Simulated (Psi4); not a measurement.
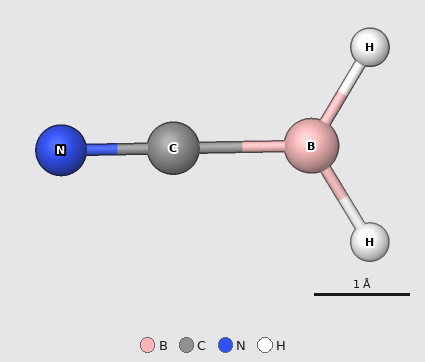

Figure 1. The structure as given in the input (ball-and-stick view, seen at a tilt). Bond lengths as drawn: B–C 1.46 Å, B–H 1.21 Å and C–N 1.19 Å.

## Property calculation, with input and output: CH$_{2}$BN (charge −1) (part 1 of 2)

The run: property calculation of CH$_{2}$BN, charge −1, multiplicity 2, SMILES [BH2-]C#N. Method and program: HF/jun-cc-pVTZ, UHF, dispersion D4 (Psi4 1.11).

The geometry comes from this level: GFN2-xTB.

**Input (calc.inp)**
```
memory 1.6 GB

molecule {
  -1 2
  B     -0.479260     0.201310    -0.246440
  C      0.740110    -0.310900     0.381160
  N      1.729380    -0.727540     0.890010
  H     -0.889380    -0.271730    -1.280950
  H     -1.100840     1.108860     0.256220
  symmetry c1
  no_reorient
  no_com
}

set {
  reference uhf
  scf_type mem_df
  soscf true
  print 2
}

e, wfn = energy('hf-d4/jun-cc-pVTZ', return_wfn=True)
oeprop(wfn, 'WIBERG_LOWDIN_INDICES', 'QUADRUPOLE', 'MAYER_INDICES', 'MBIS_CHARGES', 'LOWDIN_CHARGES')
print_variables()
```

Machine: 1 thread of AMD EPYC (Zen 5), 192 GiB of memory available, shared host.

Launched with:
```bash
psi4 calc.inp calc.out -n 1
```

**What the program printed**
```
Psi4 1.11 release

   => Loading Basis Set <=

    Name: JUN-CC-PVTZ
    Role: ORBITAL
    Keyword: BASIS

   => HF-D4(BJ,EEQ)ATM: Empirical Dispersion <=

        a1 =       0.449592
        a2 =       3.357436
       alp =      16.000000
        s6 =       1.000000
        s8 =       1.616798
        s9 =       1.000000
        ga =       3.000000
        gc =       2.000000
        wf =       6.000000

         ---------------------------------------------------------
                                   SCF
                              UHF Reference
                        1 Threads,   1525 MiB Core
         ---------------------------------------------------------

  ==> Geometry <==

    Molecular point group: c1
    Full point group: C1

    Geometry (in Angstrom), charge = -1, multiplicity = 2:

       Center              X                  Y                   Z               Mass
    ------------   -----------------  -----------------  -----------------  -----------------
         B           -0.479260000000     0.201310000000    -0.246440000000    11.009305360000
         C            0.740110000000    -0.310900000000     0.381160000000    12.000000000000
         N            1.729380000000    -0.727540000000     0.890010000000    14.003074004430
         H           -0.889380000000    -0.271730000000    -1.280950000000     1.007825032230
         H           -1.100840000000     1.108860000000     0.256220000000     1.007825032230

  Running in c1 symmetry.

  Rotational constants: A =      7.75527  B =      0.22070  C =      0.21459 [cm^-1]
  Rotational constants: A = 232497.27831  B =   6616.45779  C =   6433.37561 [MHz]
  Nuclear repulsion =   46.054610857130797

  Charge       = -1
  Multiplicity = 2
  Electrons    = 21
  Nalpha       = 11
  Nbeta        = 10

  ==> Algorithm <==

  SCF Algorithm Type is MEM_DF.
  DIIS enabled.
  MOM disabled.
  Fractional occupation disabled.
  Guess Type is SAD.
  Energy threshold   = 1.00e-06
  Density threshold  = 1.00e-06
  Integral threshold = 1.00e-12

  ==> Primary Basis <==

  -AO BASIS SET INFORMATION:
    Name                   = JUN-CC-PVTZ
    Blend                  = JUN-CC-PVTZ
    Total number of shells = 51
    Number of primitives   = 103
    Number of AO           = 165
    Number of SO           = 145
    Maximum AM             = 3
    Spherical Harmonics    = TRUE

  -Contraction Scheme:
    Atom   Type   All Primitives // Shells:
   ------ ------ --------------------------
       1     B     19s 6p 3d 1f // 5s 4p 3d 1f
       2     C     19s 6p 3d 1f // 5s 4p 3d 1f
       3     N     19s 6p 3d 1f // 5s 4p 3d 1f
       4     H     5s 2p 1d // 3s 2p 1d
       5     H     5s 2p 1d // 3s 2p 1d

   => Loading Basis Set <=

    Name: (JUN-CC-PVTZ AUX)
    Role: JKFIT
    Keyword: DF_BASIS_SCF

  ==> Integral Setup <==

  DFHelper Memory: AOs need 0.059 GiB; user supplied 1.118 GiB.
  SCF_SUBTYPE=INCORE selected. In-core MEM_DF algorithm will be used.
  Using in-core AOs.

  ==> MemDFJK: Density-Fitted J/K Matrices <==

    J tasked:                   Yes
    K tasked:                   Yes
    wK tasked:                   No
    Memory [MiB]:              1144
    Algorithm:                 Core
    Schwarz Cutoff:           1E-12
    Mask sparsity (%):       0.3044
    Fitting Condition:        1E-10

   => Auxiliary Basis Set <=

  -AO BASIS SET INFORMATION:
    Name                   = (JUN-CC-PVTZ AUX)
    Blend                  = JUN-CC-PVTZ-JKFIT
    Total number of shells = 107
    Number of primitives   = 107
    Number of AO           = 418
    Number of SO           = 345
    Maximum AM             = 4
    Spherical Harmonics    = TRUE

  -Contraction Scheme:
    Atom   Type   All Primitives // Shells:
   ------ ------ --------------------------
       1     B     11s 8p 6d 3f 1g // 11s 8p 6d 3f 1g
       2     C     11s 8p 6d 3f 1g // 11s 8p 6d 3f 1g
       3     N     11s 8p 6d 3f 1g // 11s 8p 6d 3f 1g
       4     H     4s 3p 2d 1f // 4s 3p 2d 1f
       5     H     4s 3p 2d 1f // 4s 3p 2d 1f

  Minimum eigenvalue in the overlap matrix is 9.5549812676E-05.
  Reciprocal condition number of the overlap matrix is 1.2481218226E-05.
    Using symmetric orthogonalization.

  ==> Pre-Iterations <==

  SCF Guess: Superposition of Atomic Densities via on-the-fly atomic UHF (no occupation information).

   -------------------------
    Irrep   Nso     Nmo
   -------------------------
     A        145     145
   -------------------------
    Total     145     145
   -------------------------

  ==> Iterations <==

                           Total Energy        Delta E     RMS |[F,P]|

   @DF-UHF iter SAD:  -116.86420127583787   -1.16864e+02   0.00000e+00
   @DF-UHF iter   1:  -118.09032712034805   -1.22613e+00   2.83476e-03 DIIS/ADIIS
   @DF-UHF iter   2:  -118.18047365963777   -9.01465e-02   1.56199e-03 DIIS/ADIIS
   @DF-UHF iter   3:  -118.20352952660186   -2.30559e-02   3.97773e-04 SOSCF, nmicro=5
   @DF-UHF iter   4:  -118.20840468022189   -4.87515e-03   7.62152e-05 SOSCF, nmicro=5
   @DF-UHF iter   5:  -118.20888614768654   -4.81467e-04   4.02838e-05 SOSCF, nmicro=5
   @DF-UHF iter   6:  -118.20894736505828   -6.12174e-05   9.74860e-06 SOSCF, nmicro=5
   @DF-UHF iter   7:  -118.20895449918420   -7.13413e-06   5.23667e-06 SOSCF, nmicro=5
   @DF-UHF iter   8:  -118.20895544339746   -9.44213e-07   1.32080e-06 SOSCF, nmicro=5
   @DF-UHF iter   9:  -118.20895556593111   -1.22534e-07   7.64057e-07 SOSCF, nmicro=conv
  Energy and wave function converged.

  ==> Post-Iterations <==

   @Spin Contamination Metric:   1.077814917E-01
   @S^2 Expected:                7.500000000E-01
   @S^2 Observed:                8.577814917E-01
   @S   Expected:                5.000000000E-01
   @S   Observed:                5.000000000E-01

    Orbital Energies [Eh]
    ---------------------

    Alpha Occupied:

       1A    -15.361826     2A    -11.035309     3A     -7.360606
       4A     -1.001474     5A     -0.598940     6A     -0.393086
       7A     -0.329112     8A     -0.309910     9A     -0.307378
      10A     -0.234279    11A     -0.058380

    Alpha Virtual:

      12A      0.147627    13A      0.148999    14A      0.152272
      15A      0.166279    16A      0.222525    17A      0.245786
      18A      0.249147    19A      0.301537    20A      0.305641
      21A      0.309107    22A      0.320664    23A      0.322414
      24A      0.334970    25A      0.343515    26A      0.356737
      27A      0.368941    28A      0.421754    29A      0.436995
      30A      0.490419    31A      0.501978    32A      0.504094
      33A      0.526419    34A      0.544913    35A      0.549550
      36A      0.554927    37A      0.596624    38A      0.615058
      39A      0.686776    40A      0.696571    41A      0.703289
      42A      0.757942    43A      0.776920    44A      0.780727
      45A      0.812265    46A      0.842054    47A      0.864194
      48A      0.876104    49A      0.903412    50A      0.959815
      51A      0.968247    52A      0.974826    53A      0.975641
      54A      1.062824    55A      1.065660    56A      1.094098
      57A      1.198177    58A      1.246486    59A      1.276528
      60A      1.336754    61A      1.345969    62A      1.349241
      63A      1.373751    64A      1.407836    65A      1.492597
      66A      1.518460    67A      1.540601    68A      1.540958
      69A      1.616678    70A      1.711076    71A      1.804707
      72A      1.886872    73A      1.890812    74A      1.903020
      75A      1.923456    76A      1.951587    77A      2.034144
      78A      2.094557    79A      2.205090    80A      2.292828
      81A      2.327230    82A      2.352222    83A      2.396585
      84A      2.437801    85A      2.513902    86A      2.533088
      87A      2.538359    88A      2.542779    89A      2.603629
      90A      2.857124    91A      2.872590    92A      2.965659
      93A      2.995668    94A      3.055626    95A      3.058417
      96A      3.222519    97A      3.240793    98A      3.290602
      99A      3.373962   100A      3.460842   101A      3.468748
     102A      3.495395   103A      3.707415   104A      3.727091
     105A      3.731143   106A      3.810520   107A      3.845110
     108A      3.954227   109A      3.999306   110A      4.040349
     111A      4.087970   112A      4.112286   113A      4.168383
     114A      4.301160   115A      4.375720   116A      4.393049
     117A      4.490143   118A      4.532327   119A      4.535791
     120A      4.539244   121A      4.567980   122A      4.597715
     123A      4.776113   124A      4.831093   125A      4.897312
     126A      4.916847   127A      5.069175   128A      5.112023
     129A      5.194907   130A      5.233894   131A      5.271541
     132A      5.309230   133A      5.398652   134A      5.400577
     135A      5.573787   136A      5.681514   137A      5.782739
     138A      6.065875   139A      6.262540   140A      6.477979
     141A      6.514622   142A      6.710719   143A     10.148399
     144A     11.771074   145A     16.011540

    Beta Occupied:

       1A    -15.340968     2A    -11.047169     3A     -7.350426
       4A     -0.967039     5A     -0.566104     6A     -0.369236
       7A     -0.314093     8A     -0.304944     9A     -0.237062
      10A     -0.212480

    Beta Virtual:

      11A      0.147937    12A      0.149213    13A      0.149800
      14A      0.167987    15A      0.224197    16A      0.245904
      17A      0.248426    18A      0.272538    19A      0.302130
      20A      0.307892    21A      0.313723    22A      0.326480
      23A      0.344709    24A      0.349230    25A      0.349814
      26A      0.372511    27A      0.394952    28A      0.426583
      29A      0.440598    30A      0.493380    31A      0.498834
      32A      0.511006    33A      0.530658    34A      0.544189
      35A      0.553288    36A      0.601282    37A      0.620322
      38A      0.621123    39A      0.694481    40A      0.717250
      41A      0.741002    42A      0.763392    43A      0.792010
      44A      0.794657    45A      0.813160    46A      0.857144
      47A      0.883638    48A      0.889578    49A      0.917993
      50A      0.945648    51A      0.957125    52A      0.979399
      53A      0.979855    54A      1.064847    55A      1.095946
      56A      1.098204    57A      1.201935    58A      1.252039
      59A      1.265345    60A      1.346466    61A      1.363883
      62A      1.365421    63A      1.384861    64A      1.414019
      65A      1.495466    66A      1.521170    67A      1.544304
      68A      1.548176    69A      1.637154    70A      1.715613
      71A      1.810027    72A      1.890198    73A      1.926032
      74A      1.929031    75A      1.943979    76A      1.994737
      77A      2.041588    78A      2.105805    79A      2.230554
      80A      2.306591    81A      2.359007    82A      2.367787
      83A      2.408930    84A      2.457312    85A      2.535640
      86A      2.540334    87A      2.548032    88A      2.553489
      89A      2.621874    90A      2.838412    91A      2.856518
      92A      2.969651    93A      2.998949    94A      3.057946
      95A      3.069831    96A      3.208024    97A      3.228983
      98A      3.295322    99A      3.370489   100A      3.464015
     101A      3.465329   102A      3.493675   103A      3.683485
     104A      3.703580   105A      3.730994   106A      3.811478
     107A      3.841541   108A      3.955983   109A      4.008208
     110A      4.077957   111A      4.088048   112A      4.121900
     113A      4.175537   114A      4.308821   115A      4.378654
     116A      4.391579   117A      4.492146   118A      4.537468
     119A      4.561843   120A      4.565926   121A      4.567121
     122A      4.608059   123A      4.774964   124A      4.835624
     125A      4.901712   126A      4.924610   127A      5.076836
     128A      5.111015   129A      5.202453   130A      5.247598
     131A      5.276610   132A      5.310747   133A      5.443277
     134A      5.445287   135A      5.574590   136A      5.690054
     137A      5.808502   138A      6.068805   139A      6.271636
     140A      6.490718   141A      6.519275   142A      6.715484
     143A     10.150189   144A     11.777926   145A     16.018830

    Final Occupation by Irrep:
              A
    DOCC [    10 ]
    SOCC [     1 ]
    NA   [    11 ]
    NB   [    10 ]

  @DF-UHF Final Energy:  -118.20895556593111

   => Energetics <=

    Nuclear Repulsion Energy =             46.0546108571307968
    One-Electron Energy =                -254.8057736667451536
    Two-Electron Energy =                  90.5529766922904571
    Total Energy =                       -118.2089555659311060

  UHF NO Occupations:
  HONO-2 :    9  A 1.9849465
  HONO-1 :   10  A 1.9658272
  HONO-0 :   11  A 1.0000000
  LUNO+0 :   12  A 0.0341728
  LUNO+1 :   13  A 0.0150535
  LUNO+2 :   14  A 0.0028836
  LUNO+3 :   15  A 0.0009597

Computation Completed

Properties will be evaluated at   0.000000,   0.000000,   0.000000 [a0]

Properties computed using the SCF density matrix

 Multipole Moments:
```

The Psi4 run behind this (5 atoms in its input) took 8.4 s of wall time on one thread of AMD EPYC 9R45 (Zen 5). The machine was shared with other jobs.
